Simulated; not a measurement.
System: CH$_{8}$BNO.

Input

```
crystal:
  periodic: [false, false, false]
  atoms:
    - {symbol: B, position_ang: [0.128243, 1.243716, -0.086774]}
    - {symbol: N, position_ang: [-0.003881, -0.171575, 0.778855]}
    - {symbol: C, position_ang: [-0.395862, -1.339613, -0.016922]}
    - {symbol: H, position_ang: [0.389035, 2.053599, 0.788258]}
    - {symbol: H, position_ang: [-0.981429, 1.394234, -0.576627]}
    - {symbol: H, position_ang: [0.909675, -0.325742, 1.197236]}
    - {symbol: O, position_ang: [1.203494, 1.028540, -1.016716]}
    - {symbol: H, position_ang: [-0.657003, -0.012778, 1.539921]}
    - {symbol: H, position_ang: [0.319900, -1.444821, -0.830395]}
    - {symbol: H, position_ang: [-0.414769, -2.253866, 0.578945]}
    - {symbol: H, position_ang: [-1.382359, -1.152625, -0.439368]}
    - {symbol: H, position_ang: [0.885055, 0.980932, -1.916216]}
basis:
  gaussian: {orbitals: def2-TZVPP}
hamiltonian: {xc: pbe0, dispersion: d4}
output: {orbitals: {seedname: orbitals}}
```

Run with:

```sh
dft run in.yaml --threads 4 --pin off --events-out ev --progress --plain --max-ram 9574MiB
```

The product side of a reaction path; geometry: PBE0-D4/def2-TZVP.

Computed with an electronic-structure code, RKS PBE0-D4/def2-TZVPP.

Question: Predict the electron density and electron localisation function between the atoms.

Answer: C–N (1.47 Å): ρ is about 1.9 e/Å³ halfway; the ELF peaks at about 0.95 between the atoms; a covalent bond.
B–N (1.66 Å): the density is about 1.1 e/Å³ at the midpoint; the ELF peaks at about 0.95 between the atoms: a shared but strongly polarised pair.
C–H (1.09 Å): the density is about 2 e/Å³ at the midpoint; the ELF climbs to about 1 towards the hydrogen, as it does in any bond to H (an ordinary covalent bond to hydrogen).

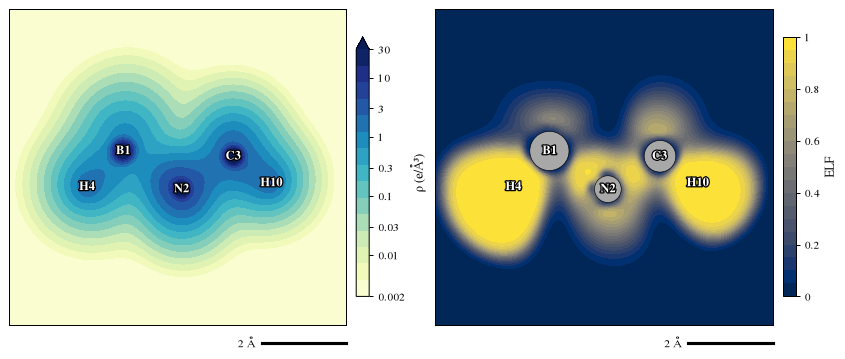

Computed electron density and electron localisation function on the plane of atoms N2, C3 and H10, in this order. Grey discs cover the atomic cores in the ELF map. 

Timing: the PBE0-D4/def2-TZVPP run behind this (12 atoms in its input) took 4.3 s of wall time on 4 threads of Intel Xeon at 2.5 GHz. The host was shared with other jobs. The program was a development build.
